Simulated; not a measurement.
```sh
dft run in.yaml --threads 2 --pin off --events-out ev --progress --plain --max-ram 4352MiB
```

```yaml
crystal:
  periodic: [false, false, false]
  atoms:
    - {symbol: B, position_ang: [-0.046300, 0.533772, -1.465986]}
    - {symbol: C, position_ang: [0.374452, -0.156276, -0.383385]}
    - {symbol: F, position_ang: [0.308559, -0.701515, 0.775004]}
    - {symbol: F, position_ang: [-0.137862, 1.130449, -2.609177]}
basis:
  gaussian: {orbitals: def2-TZVPP}
magnetization: {spin_polarized: true, initial_magnetization: 1}
hamiltonian: {xc: {name: wB97M-V}}
```

What structure does this define?

Formula CBF₂. It is an open-shell species. All atoms lie on one plane. Coordination, clear cases only: 1 C bent.

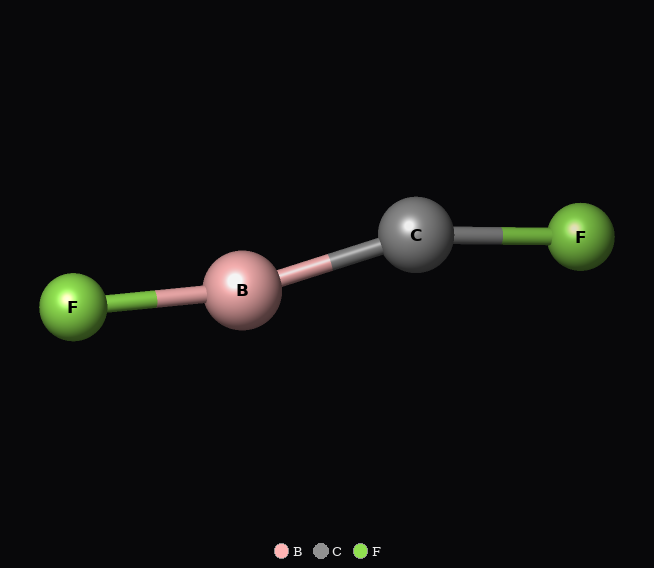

The wB97M-V/def2-TZVPP run behind this (4 atoms in its input) took 12 s (wall time) on 2 threads of Arm Neoverse V2. The host was shared with other jobs. The program was a development build.
